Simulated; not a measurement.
**YOs: a trial structure relaxed**

Where does this trial cell of YOs go when cell and atoms are let free?

Program: an electronic-structure code. Level of theory: DFT PBE, scalar-relativistic, plane waves, PAW. These are calculated values, not measurements.

## 1. The starting structure

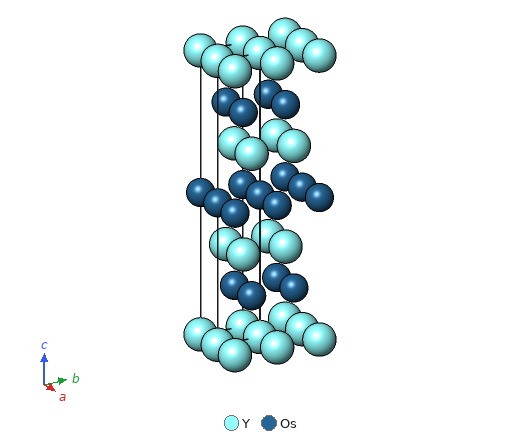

Start, viewed slightly off an axis; yttrium teal, osmium blue. 2×2×1 cells are drawn. Atoms on the faces are drawn again on the opposite ones. The cell drawn here is the conventional one.

As a file:

```xyz
2
Lattice="1.6338 0.9433 5.1424 -1.6338 0.9433 5.1424 0.0000 -1.8866 5.1424" Properties=species:S:1:pos:R:3 pbc="T T T"
Y     0.0000    0.0000    0.0000
Os    0.0000    0.0000    7.7135
```

A structure generator made this guess: close-packed layers stacked AB|C (R-3m, No. 166). The dimensions are guesses.

## 2. A first look at the guess

Input file input.yaml:

```yaml
crystal:
  lattice:
    - [1.63382984, 0.9432921, 5.14235307]
    - [-1.63382984, 0.9432921, 5.14235307]
    - [0.0, -1.88658419, 5.14235307]
  atoms:
    - { symbol: "Y", position: [0.0, 0.0, 0.0] }
    - { symbol: Os, position: [0.5, 0.5, 0.5] }
basis:
  ecutwfc: 420
kpoints:
  mp_grid: { grid: [6, 6, 6] }
hamiltonian:
  xc: pbe
scf:
  occupations: { method: gaussian, width: 0.1 }
  lower_state_search: "off"
output:
  forces: true
  stress: true
  eigenvalues: true
```

On the command line:

```
$ dft run input.yaml --threads 1 --pin off --max-ram 2560MiB --backend cpu --events-out ev --progress --plain --runs-dir out
```

Output (excerpt; [...] marks lines left out):

```text
Warning: RAYON_NUM_THREADS=1 ignored (pool sized by the plan → 1); use --threads N
[...]
Pseudopotentials: kind: paw
Pseudopotential: Y, paw, valence charge 11, recommended cutoff 420 eV (normal), Y.paw
Pseudopotential: Os, paw, valence charge 16, recommended cutoff 420 eV (normal), Os.paw
Functional definition: PBE
[...]
Crystal: 2 atoms, lattice volume = 47.552 Å³
Basis set: ecut = 420 eV, 935 PW (Γ), FFT grids on a1−a3, a2−a3, a3, exchange–correlation on 48×48×80 points (8 copies of the dense FFT grid, shifted against one another)
Bands: 18, of which v1, the nominal top of the filled ones, is band 14 counted from 1 (13 counted from 0)
Symmetry: 12 space group operations
[...]
SCF converged after 6 iterations
Free energy (F): -15231.672191 eV
[...]
E sigma→0 (E₀):  -15231.665680 eV
Entropy (-TS):   -0.013022 eV (-6.511 meV/atom)
Fermi energy:    13.288592 eV
[...]
--- Forces (eV/Å), atoms counted from 1 ---
  atom   1  Y      0.00000000    -0.00000000    -0.00000000
  atom   2  Os    -0.00000000     0.00000000     0.00000000
[...]
--- Stress (GPa, compression-positive) ---
      -10.381475       0.000000       0.000000
        0.000000     -10.381475      -0.000000
        0.000000      -0.000000     -28.187953
  P = ⅓ Tr σ = -16.3170 GPa (-163.170 kbar)
--- Band table (eV; the first three rows and the last of 32) ---
  k-point 0: bands = ["-72.0140", "-31.4438", "-31.4438", "-31.1892", "-28.9046", "-8.8187", "-8.4811", "-8.4811", "7.1648", "10.1868", "12.2008", "12.2008", "13.1130", "13.1130", "13.9051", "14.6891", "16.2155", "16.2155"]
[...]
```

Run time: 3.7 s. Hardware: 1 thread of Intel Xeon at 2.50GHz (Skylake/Cascade Lake), shared host; peak memory 0.34 GiB.

From the probe: pressure -16.3 GPa, largest force 0.00 eV/Å, gap on this mesh none (metal). A cheap, loose relaxation comes first.

## 3. Rough relaxation on the coarse mesh

Changes to input.yaml since step 2:

```diff
@@ -21 +21,6 @@
   eigenvalues: true
+relax:
+  adjacent_minimum: "off"
+  f_tol: 0.04
+  max_steps: 70
+  cell: { stress_tol: 0.4 }
```

On the command line:

```
$ dft run input.yaml --threads 1 --pin off --max-ram 2560MiB --backend cpu --events-out ev --progress --plain --runs-dir out
```

Output:

```text
Warning: RAYON_NUM_THREADS=1 ignored (pool sized by the plan → 1); use --threads N
basis.fft_grid_basis auto: the FFT boxes are laid along the combinations [[1, 0, -1], [0, 1, -1], [0, 0, 1]] of the cell's own vectors, 3.268, 3.268 and 5.477 Å long. The dense box has 24×24×40 points. Along the cell's own vectors, as sized, it would have 40×40×40, 2.78 times as many. Of the 12 symmetry operations that the crystal satisfies within crystal.symmetry.tolerance (time reversal apart; of a slab, those that keep its plane) the dense box along the cell's own vectors carries 12, and the one as laid loses 8 of those. basis.fft_grid_basis: typed keeps the cell's own vectors: state it where this run's energies or levels are differenced outside the engine with another run's, or held beside a run that keeps those vectors.
Engine: dft, x86_64-unknown-linux-gnu
Pseudopotentials: kind: paw
Pseudopotential: Y, paw, valence charge 11, recommended cutoff 420 eV (normal), Y.paw
Pseudopotential: Os, paw, valence charge 16, recommended cutoff 420 eV (normal), Os.paw
Functional definition: PBE
  parameter kappa = 0.804
  parameter beta = 0.06672455060314922
  exchange = pbe_x(kappa = kappa, mu = beta*pi^2/3)
  correlation = pbe_c(beta = beta)
Crystal: 2 atoms, lattice volume = 47.552 Å³
Basis set: ecut = 420 eV, 935 PW (Γ), FFT grids on a1−a3, a2−a3, a3, exchange–correlation on 48×48×80 points (8 copies of the dense FFT grid, shifted against one another)
Bands: 18, of which v1, the nominal top of the filled ones, is band 14 counted from 1 (13 counted from 0)
Symmetry: 12 space group operations
Space group: R-3m (ITA 166), of the structure as read, at distance tolerance 3.6e-5 Å
k-points: 32 of 216
Non-local potential: Y, projectors of the file, l = 0: 3, l = 1: 2, l = 2: 2, l = 3: 1
Non-local potential: Os, projectors of the file, l = 0: 3, l = 1: 2, l = 2: 2, l = 3: 1
PAW form: soft (Blöchl's): semilocal exchange-correlation on the pseudo side does not see the compensation charge
PAW one-centre angular grid: Y, 590 points (default); XC on 64 Gauss nodes
PAW one-centre angular grid: Os, 590 points (default); XC on 64 Gauss nodes
Initial density: superposition of atomic densities (neutral atoms: chi_scale 0, normalization atom), corrected by the library's trained network
Initial wavefunctions: pseudopotential atomic-orbital guess
Functional: x = pbe(κ = 0.804, μ = 0.2195149727645171), c = pbe(β = 0.06672455060314922)
SCF iter   1: F=—  HF=-15231.671605 eV  |F-HF|=—  |Δ(HF+E_count)|=         —  Δρ=4.11e-3  dr2=4.01e-3  ethr=1.77e-3  ⟨swp⟩=4.0  Hψ=2322  notcnv=0
preconditioner: auto → Kerker (q_TF=auto, 2.483 Å⁻¹)  [metal: Δε(μ)=0.011 eV  Ē_g=3.885 eV  σ=0.100 eV  W_gap=0.06  n_scr=16 (ndim 8)  ℏωp=17.9 eV  f_vac=0.000  D(μ)=2.55/eV (n_scr^D=28)]
SCF iter   2: F=—  HF=-15231.672360 eV  |F-HF|=—  |Δ(HF+E_count)|=   7.54e-4  Δρ=2.21e-3  dr2=1.59e-3  ethr=1.49e-5  ⟨swp⟩=2.1  Hψ=1011  notcnv=0
SCF iter   3: F=—  HF=-15231.672186 eV  |F-HF|=—  |Δ(HF+E_count)|=   1.74e-4  Δρ=3.16e-4  dr2=5.98e-5  ethr=5.91e-6  ⟨swp⟩=2.7  Hψ=987  notcnv=0
SCF iter   4: F=—  HF=-15231.672191 eV  |F-HF|=—  |Δ(HF+E_count)|=   5.37e-6  Δρ=7.38e-5  dr2=2.94e-6  ethr=2.22e-7  ⟨swp⟩=2.2  Hψ=705  notcnv=0
SCF iter   5: F=—  HF=-15231.672191 eV  |F-HF|=—  |Δ(HF+E_count)|=   9.79e-8  Δρ=1.54e-5  dr2=1.26e-7  ethr=1.09e-8  ⟨swp⟩=2.1  Hψ=729  notcnv=0
SCF iter   6: F=-15231.672191 eV  HF=-15231.672191 eV  |F-HF|=1.38e-10  |Δ(HF+E_count)|=   1.70e-8  Δρ=2.77e-6  dr2=3.32e-9  ethr=3.70e-10  ⟨swp⟩=4.4  Hψ=1822  notcnv=0
SCF 1 converged in 6 iterations: F = -15231.672191 eV  dr2 = 3.32e-9
relax step   1: F+E_penalty+E_count = -15231.67219082 eV  Δ(F+E_penalty+E_count) = +0.000e0 eV  max|allowed force component| = 1.473e-29 eV/Å  Δτ_max = 0.0000 Å  P = -16.317 GPa  Ω = 47.552 Å³  (6 SCF iters, dr2 threshold 1.00e-7 eV, accepted)
Crystal: 2 atoms, lattice volume = 43.716 Å³
Basis set: ecut = 420 eV, 881 PW (Γ), FFT grids on a1−a3, a2−a3, a3, exchange–correlation on 48×48×80 points (8 copies of the dense FFT grid, shifted against one another)
Initial density: handed on by an earlier stage of this run
Initial wavefunctions: those handed on with the density
iter 1 solved again at ethr=7.97e-4 eV; its pass at ethr=3.10e-3 eV (dr2=2.15e-1 eV) is discarded
SCF iter   1: F=—  HF=-15232.136810 eV  |F-HF|=—  |Δ(HF+E_count)|=         —  Δρ=1.31e-2  dr2=2.14e-1  ethr=7.97e-4  ⟨swp⟩=1.0  Hψ=3374  notcnv=0
preconditioner: auto → none  [insulator: Δε(μ)=0.102 eV  Ē_g=11.339 eV  σ=0.100 eV  W_gap=0.53  n_scr=14 (ndim 8)  ℏωp=23.2 eV  f_vac=0.000  D(μ)=2.35/eV (n_scr^D=28)  ε∞_Penn≈5.2]
SCF iter   2: F=—  HF=-15232.114962 eV  |F-HF|=—  |Δ(HF+E_count)|=   2.18e-2  Δρ=5.27e-3  dr2=2.15e-2  ethr=7.94e-4  ⟨swp⟩=1.0  Hψ=576  notcnv=0
SCF iter   3: F=—  HF=-15232.112067 eV  |F-HF|=—  |Δ(HF+E_count)|=   2.89e-3  Δρ=1.30e-3  dr2=1.14e-3  ethr=7.96e-5  ⟨swp⟩=1.3  Hψ=597  notcnv=0
SCF iter   4: F=—  HF=-15232.112048 eV  |F-HF|=—  |Δ(HF+E_count)|=   1.97e-5  Δρ=3.15e-4  dr2=2.14e-5  ethr=4.20e-6  ⟨swp⟩=1.4  Hψ=593  notcnv=0
SCF iter   5: F=—  HF=-15232.112053 eV  |F-HF|=—  |Δ(HF+E_count)|=   5.27e-6  Δρ=4.34e-5  dr2=6.35e-7  ethr=7.93e-8  ⟨swp⟩=2.4  Hψ=831  notcnv=0
SCF iter   6: F=-15232.112053 eV  HF=-15232.112053 eV  |F-HF|=5.03e-9  |Δ(HF+E_count)|=   9.12e-8  Δρ=1.30e-5  dr2=3.90e-8  ethr=7.41e-10  ⟨swp⟩=5.0  Hψ=2383  notcnv=0
SCF 2 converged in 6 iterations: F = -15232.112053 eV  dr2 = 3.90e-8
relax step   2: F+E_penalty+E_count = -15232.11205311 eV  Δ(F+E_penalty+E_count) = -4.399e-1 eV  max|allowed force component| = 2.272e-28 eV/Å  Δτ_max = 0.0000 Å  P = -10.829 GPa  Ω = 43.716 Å³  energy of the carried Pulay correction = +4.635e-4 eV  (6 SCF iters, dr2 threshold 2.00e-7 eV, accepted)
Crystal: 2 atoms, lattice volume = 40.884 Å³
Basis set: ecut = 420 eV, 807 PW (Γ), FFT grids on a1−a3, a2−a3, a3, exchange–correlation on 48×48×80 points (8 copies of the dense FFT grid, shifted against one another)
iter 1 solved again at ethr=2.49e-4 eV; its pass at ethr=3.10e-3 eV (dr2=6.74e-2 eV) is discarded
SCF iter   1: F=—  HF=-15232.357659 eV  |F-HF|=—  |Δ(HF+E_count)|=         —  Δρ=8.79e-3  dr2=6.68e-2  ethr=2.49e-4  ⟨swp⟩=1.0  Hψ=3405  notcnv=0
preconditioner: auto → Kerker (q_TF=auto, 2.546 Å⁻¹)  [metal: Δε(μ)=0.041 eV  Ē_g=11.582 eV  σ=0.100 eV  W_gap=0.23  n_scr=14 (ndim 8)  ℏωp=23.9 eV  f_vac=0.000  D(μ)=2.60/eV (n_scr^D=28)]
SCF iter   2: F=—  HF=-15232.351320 eV  |F-HF|=—  |Δ(HF+E_count)|=   6.34e-3  Δρ=4.32e-3  dr2=1.54e-2  ethr=2.47e-4  ⟨swp⟩=1.0  Hψ=576  notcnv=0
SCF iter   3: F=—  HF=-15232.349455 eV  |F-HF|=—  |Δ(HF+E_count)|=   1.86e-3  Δρ=1.01e-3  dr2=4.77e-4  ethr=5.70e-5  ⟨swp⟩=1.1  Hψ=580  notcnv=0
SCF iter   4: F=—  HF=-15232.349415 eV  |F-HF|=—  |Δ(HF+E_count)|=   3.99e-5  Δρ=4.08e-4  dr2=1.15e-4  ethr=1.77e-6  ⟨swp⟩=2.4  Hψ=910  notcnv=0
SCF iter   5: F=—  HF=-15232.349403 eV  |F-HF|=—  |Δ(HF+E_count)|=   1.19e-5  Δρ=4.76e-5  dr2=8.41e-7  ethr=4.25e-7  ⟨swp⟩=1.0  Hψ=576  notcnv=0
SCF iter   6: F=-15232.349403 eV  HF=-15232.349403 eV  |F-HF|=8.08e-8  |Δ(HF+E_count)|=   1.69e-7  Δρ=1.52e-5  dr2=1.50e-7  ethr=7.41e-10  ⟨swp⟩=5.1  Hψ=2401  notcnv=0
SCF 3 converged in 6 iterations: F = -15232.349403 eV  dr2 = 1.50e-7
relax step   3: F+E_penalty+E_count = -15232.34940280 eV  Δ(F+E_penalty+E_count) = -2.373e-1 eV  max|allowed force component| = 2.104e-29 eV/Å  Δτ_max = 0.0000 Å  P = -3.716 GPa  Ω = 40.884 Å³  energy of the carried Pulay correction = +8.195e-4 eV  (6 SCF iters, dr2 threshold 2.00e-7 eV, accepted)
Crystal: 2 atoms, lattice volume = 39.625 Å³
Basis set: ecut = 420 eV, 771 PW (Γ), FFT grids on a1−a3, a2−a3, a3, exchange–correlation on 48×48×80 points (8 copies of the dense FFT grid, shifted against one another)
iter 1 solved again at ethr=5.55e-4 eV; its pass at ethr=3.10e-3 eV (dr2=1.50e-1 eV) is discarded
SCF iter   1: F=—  HF=-15232.439518 eV  |F-HF|=—  |Δ(HF+E_count)|=         —  Δρ=1.24e-2  dr2=1.51e-1  ethr=5.55e-4  ⟨swp⟩=1.0  Hψ=3712  notcnv=0
preconditioner: auto → Kerker (q_TF=auto, 2.559 Å⁻¹)  [metal: Δε(μ)=0.030 eV  Ē_g=11.755 eV  σ=0.100 eV  W_gap=0.17  n_scr=14 (ndim 8)  ℏωp=24.3 eV  f_vac=0.000  D(μ)=2.45/eV (n_scr^D=28)]
SCF iter   2: F=—  HF=-15232.426951 eV  |F-HF|=—  |Δ(HF+E_count)|=   1.26e-2  Δρ=4.37e-3  dr2=2.12e-2  ethr=5.55e-4  ⟨swp⟩=1.0  Hψ=576  notcnv=0
SCF iter   3: F=—  HF=-15232.424997 eV  |F-HF|=—  |Δ(HF+E_count)|=   1.95e-3  Δρ=1.14e-3  dr2=5.40e-4  ethr=7.85e-5  ⟨swp⟩=1.0  Hψ=576  notcnv=0
SCF iter   4: F=—  HF=-15232.424895 eV  |F-HF|=—  |Δ(HF+E_count)|=   1.02e-4  Δρ=1.72e-4  dr2=1.73e-5  ethr=2.00e-6  ⟨swp⟩=2.3  Hψ=1000  notcnv=0
SCF iter   5: F=—  HF=-15232.424900 eV  |F-HF|=—  |Δ(HF+E_count)|=   4.48e-6  Δρ=5.06e-5  dr2=1.51e-6  ethr=6.40e-8  ⟨swp⟩=1.0  Hψ=585  notcnv=0
SCF iter   6: F=-15232.424900 eV  HF=-15232.424900 eV  |F-HF|=1.09e-8  |Δ(HF+E_count)|=   5.84e-8  Δρ=8.23e-6  dr2=3.32e-8  ethr=7.41e-10  ⟨swp⟩=4.9  Hψ=2178  notcnv=0
SCF 4 converged in 6 iterations: F = -15232.424900 eV  dr2 = 3.32e-8
relax step   4: F+E_penalty+E_count = -15232.42489985 eV  Δ(F+E_penalty+E_count) = -7.550e-2 eV  max|allowed force component| = 6.942e-29 eV/Å  Δτ_max = 0.0000 Å  P = +2.102 GPa  Ω = 39.625 Å³  energy of the carried Pulay correction = +9.526e-4 eV  (6 SCF iters, dr2 threshold 2.00e-7 eV, accepted)
Crystal: 2 atoms, lattice volume = 40.596 Å³
Basis set: ecut = 420 eV, 795 PW (Γ), FFT grids on a1−a3, a2−a3, a3, exchange–correlation on 48×48×80 points (8 copies of the dense FFT grid, shifted against one another)
iter 1 solved again at ethr=8.43e-4 eV; its pass at ethr=3.10e-3 eV (dr2=2.28e-1 eV) is discarded
SCF iter   1: F=—  HF=-15232.461937 eV  |F-HF|=—  |Δ(HF+E_count)|=         —  Δρ=1.44e-2  dr2=2.28e-1  ethr=8.43e-4  ⟨swp⟩=1.0  Hψ=3609  notcnv=0
preconditioner: auto → Kerker (q_TF=auto, 2.549 Å⁻¹)  [metal: Δε(μ)=0.052 eV  Ē_g=11.703 eV  σ=0.100 eV  W_gap=0.28  n_scr=14 (ndim 8)  ℏωp=24.0 eV  f_vac=0.000  D(μ)=2.55/eV (n_scr^D=28)]
SCF iter   2: F=—  HF=-15232.443507 eV  |F-HF|=—  |Δ(HF+E_count)|=   1.84e-2  Δρ=5.76e-3  dr2=4.21e-2  ethr=8.43e-4  ⟨swp⟩=1.0  Hψ=576  notcnv=0
SCF iter   3: F=—  HF=-15232.439399 eV  |F-HF|=—  |Δ(HF+E_count)|=   4.11e-3  Δρ=1.17e-3  dr2=8.01e-4  ethr=1.56e-4  ⟨swp⟩=1.0  Hψ=576  notcnv=0
SCF iter   4: F=—  HF=-15232.439293 eV  |F-HF|=—  |Δ(HF+E_count)|=   1.07e-4  Δρ=2.10e-4  dr2=1.56e-5  ethr=2.97e-6  ⟨swp⟩=2.3  Hψ=825  notcnv=0
SCF iter   5: F=—  HF=-15232.439299 eV  |F-HF|=—  |Δ(HF+E_count)|=   6.31e-6  Δρ=4.66e-5  dr2=8.98e-7  ethr=5.79e-8  ⟨swp⟩=2.6  Hψ=905  notcnv=0
SCF iter   6: F=-15232.439299 eV  HF=-15232.439299 eV  |F-HF|=1.91e-8  |Δ(HF+E_count)|=   9.66e-8  Δρ=1.08e-5  dr2=5.72e-8  ethr=7.41e-10  ⟨swp⟩=5.0  Hψ=2377  notcnv=0
SCF 5 converged in 6 iterations: F = -15232.439299 eV  dr2 = 5.72e-8
relax step   5: F+E_penalty+E_count = -15232.43929872 eV  Δ(F+E_penalty+E_count) = -1.440e-2 eV  max|allowed force component| = 1.683e-29 eV/Å  Δτ_max = 0.0000 Å  P = +0.278 GPa  Ω = 40.596 Å³  energy of the carried Pulay correction = +7.849e-4 eV  (6 SCF iters, dr2 threshold 2.00e-7 eV, accepted)
Basis set: ecut = 420 eV, 795 PW (Γ), FFT grids on a1−a3, a2−a3, a3, exchange–correlation on 48×48×64 points (8 copies of the dense FFT grid, shifted against one another)
Initial wavefunctions: pseudopotential atomic-orbital guess (no wavefunctions were taken with the density)
iter 1 solved again at ethr=3.84e-8 eV; its pass at ethr=3.10e-3 eV (dr2=1.04e-5 eV) is discarded
SCF iter   1: F=—  HF=-15232.438440 eV  |F-HF|=—  |Δ(HF+E_count)|=         —  Δρ=2.38e-4  dr2=2.79e-6  ethr=3.84e-8  ⟨swp⟩=3.0  Hψ=3908  notcnv=0
preconditioner: auto → Kerker (q_TF=auto, 2.549 Å⁻¹)  [metal: Δε(μ)=0.019 eV  Ē_g=11.696 eV  σ=0.100 eV  W_gap=0.11  n_scr=14 (ndim 8)  ℏωp=24.0 eV  f_vac=0.000  D(μ)=2.47/eV (n_scr^D=28)]
SCF iter   2: F=—  HF=-15232.438444 eV  |F-HF|=—  |Δ(HF+E_count)|=   3.22e-6  Δρ=1.24e-4  dr2=7.40e-7  ethr=1.03e-8  ⟨swp⟩=1.0  Hψ=576  notcnv=0
SCF iter   3: F=—  HF=-15232.438444 eV  |F-HF|=—  |Δ(HF+E_count)|=   6.73e-7  Δρ=6.38e-6  dr2=1.26e-8  ethr=2.74e-9  ⟨swp⟩=2.1  Hψ=934  notcnv=0
SCF iter   4: F=—  HF=-15232.438444 eV  |F-HF|=—  |Δ(HF+E_count)|=   1.23e-9  Δρ=2.20e-6  dr2=2.35e-9  ethr=4.68e-11  ⟨swp⟩=1.1  Hψ=578  notcnv=0
iter 5 did not close the SCF: its close was put off for the readings that it lacked (scf_convergence_deferred on its scf_iter line)
SCF iter   5: F=-15232.438444 eV  HF=-15232.438444 eV  |F-HF|=2.55e-11  |Δ(HF+E_count)|=  3.13e-10  Δρ=3.85e-7  dr2=8.11e-11  ethr=8.71e-12  ⟨swp⟩=2.2  Hψ=721  notcnv=0
SCF iter   6: F=-15232.438444 eV  HF=-15232.438444 eV  |F-HF|=5.46e-12  |Δ(HF+E_count)|=  1.82e-12  Δρ=6.84e-8  dr2=1.53e-12  ethr=1.00e-12  ⟨swp⟩=2.0  Hψ=1631  notcnv=0
SCF 6 converged in 6 iterations: F = -15232.438444 eV  dr2 = 1.53e-12
relax step   6: F+E_penalty+E_count = -15232.43844426 eV  Δ(F+E_penalty+E_count) = +8.545e-4 eV  max|allowed force component| = 4.207e-30 eV/Å  Δτ_max = 0.0000 Å  P = +0.280 GPa  Ω = 40.596 Å³  stress off target by 2.88e-1 GPa  SCF on the basis re-selected at this cell (its energy is not comparable with the rows above)  (6 SCF iters)
basis re-selected at this cell: Δ(F+E_penalty+E_count) = +8.545e-4 eV, ΔP = +0.002 GPa vs the last step (what re-selecting the basis moved, of the pressure what is left beyond the Pulay correction that the steps carried, after the strain that the cell walked since its last selection, with what the two solves' SCF thresholds leave and, on support functions, any second-order correction that the steps lacked; it is no measure of the basis error at this ecutwfc). The dense FFT grid was sized anew with the basis: this SCF ran on 24×24×32 points, the steps before it on 24×24×40, so part of this shift can come from that change (see relax.cell in the input reference). This SCF's stress stands 2.88e-1 GPa from its target on what of the cell is left free (relax.cell.stress_tol is 4.00e-1 GPa) and its largest allowed force component is 4.21e-30 eV/Å (relax.f_tol is 4.00e-2 eV/Å): within both
SCF converged after 6 iterations
Free energy (F): -15232.438444 eV
Harris-Foulkes:  -15232.438444 eV  (|F-HF|=5.46e-12)
Internal energy: -15232.426082 eV  (E = F + TS)
E sigma→0 (E₀):  -15232.432263 eV
Entropy (-TS):   -0.012362 eV (-6.181 meV/atom)
Fermi energy:    16.175438 eV
--- Per-component energies (eV) ---
  E_band       = -240.621011
  E_kinetic    = 873.609726
  E_local      = -1709.636907  (includes V_loc(G=0)·N_el)
  E_nonlocal   = 48.880451
  E_hartree    = 647.111742
  E_xc         = -440.935260
  E_vxc        = -484.254131  (∫ρ·V_xc dr)
  E_paw        = -11837.530668  (= ΣΔE_a)
  E_vpaw       = -263.443539  (= ΣTr[D̂ρ^β])
  E_aug_tail   = -0.000073  (compensation charges beyond the density's cutoff)
  E_ewald      = -2813.925094
  E_smearing   = -0.012362  (= −TS)
  E_closure    = 0.000000  (closes the sum)
  Σ components = -15232.438444   (vs F -15232.438444, Δ=0.00e0)
--- Forces (eV/Å), atoms counted from 1 ---
  atom   1  Y     -0.00000000     0.00000000     0.00000000
  atom   2  Os    -0.00000000     0.00000000     0.00000000
  max |Σ_I F_I| component: 4.21e-29 eV/Å
--- Stress (GPa, compression-positive) ---
        0.287506       0.000000       0.000000
        0.000000       0.287506      -0.000000
        0.000000      -0.000000       0.263682
  P = ⅓ Tr σ = 0.2796 GPa (2.796 kbar)
--- Band table (eV; the first three rows and the last of 32) ---
  k-point 0: bands = ["-69.0865", "-28.5474", "-28.5474", "-28.4560", "-25.5195", "-5.5544", "-5.1842", "-5.1842", "9.4870", "12.4052", "14.3158", "14.3158", "14.8015", "14.8015", "18.6454", "19.7405", "20.1779", "20.1779"]
  k-point 1: bands = ["-69.0856", "-28.5746", "-28.5538", "-28.4530", "-25.4825", "-5.5378", "-5.4606", "-5.2471", "10.2703", "12.9651", "14.0708", "14.5284", "14.7018", "15.0885", "18.1777", "18.9935", "19.5276", "20.6402"]
  k-point 2: bands = ["-69.0837", "-28.6282", "-28.5663", "-28.4469", "-25.4081", "-5.9766", "-5.5030", "-5.3699", "12.1068", "13.5666", "14.2333", "14.4573", "15.2909", "16.0835", "16.3909", "17.7658", "20.1491", "20.4405"]
  k-point 31: bands = ["-69.0865", "-28.5474", "-28.5474", "-28.4826", "-25.4776", "-5.7003", "-5.1983", "-5.1983", "11.3353", "13.0214", "14.8237", "14.8351", "14.8351", "15.8355", "15.8355", "18.4247", "18.4247", "18.6207"]
--- Relaxed structure (5 steps of the walk, 5 accepted, 1 SCFs on fresh bases) ---
  F+E_penalty+E_count = -15232.43844426 eV   max|allowed force component| = 4.207e-30 eV/Å   (the final SCF, on the basis selected at the relaxed cell)
  cell:  # Å, volume = 40.5959 Å³
    - [1.6474957409175262, 0.9511821109068568, 4.317606353483144]
    - [-1.6474957409175262, 0.9511821109068568, 4.317606353483144]
    - [-3.137839725466846e-33, -1.9023642176156292, 4.317606354407995]
  atoms:
    - { symbol: Y, position: [-7.190927177125064e-36, -8.649056512837842e-36, -3.666427073226748e-36] }
    - { symbol: Os, position: [0.5, 0.5, 0.5000000000000001] }
```

Wall time 23 s (1 thread of Intel Xeon at 2.50GHz (Skylake/Cascade Lake), shared host); peak memory 0.36 GiB.

Step by step:

```csv
step,energy from step 1 (eV/cell),largest force component (eV/Å),pressure (GPa),volume (Å³)
1,0.0000,0.0000,-16.32,47.55
2,-0.4399,0.0000,-10.83,43.72
3,-0.6772,0.0000,-3.72,40.88
4,-0.7527,0.0000,2.10,39.62
5,-0.7671,0.0000,0.28,40.60
6,-0.7663,0.0000,0.28,40.60
```

Step 1 is the start. Step 6 repeats the geometry before it on a plane-wave basis chosen anew for that cell, so its energy need not be comparable with the rows above.

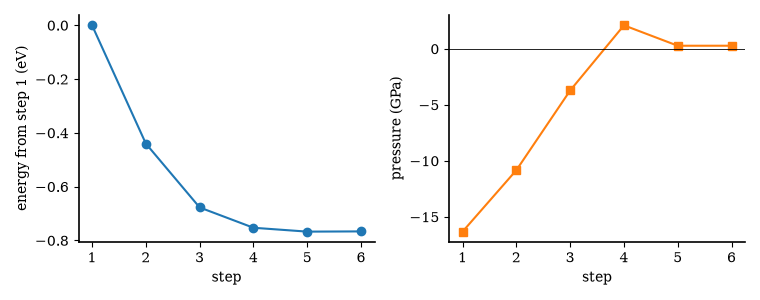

Energy and pressure along the relaxation.

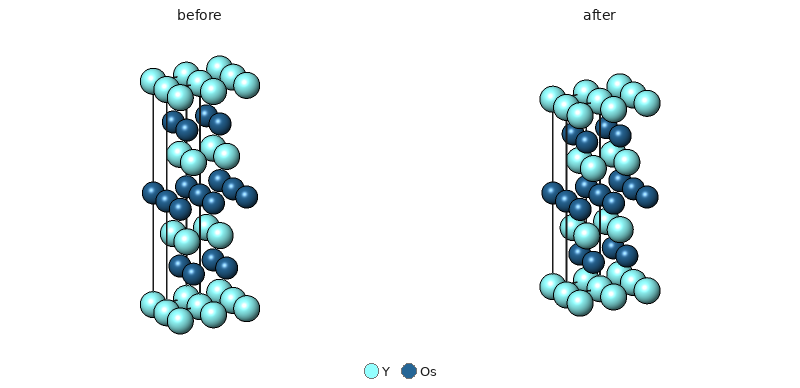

Before and after, at one scale.

Lengths and angles in the start's conventional setting:

|  | before | after | change |
| --- | --- | --- | --- |
| a (Å) | 3.268 | 3.295 | +0.8 % |
| b (Å) | 3.268 | 3.295 | +0.8 % |
| c (Å) | 15.427 | 12.953 | -16.0 % |
| volume (Å³/atom) | 23.78 | 20.30 | -14.6 % |
| shortest distance (Å) | 3.189 | 2.877 | -9.8 % |
| space group (0.01 Å) | R-3m | R-3m | same |

Forces and stress were held to the start's 12 operations: a distortion of lower symmetry was not tested.

(Part 1 of 3 ends here.)
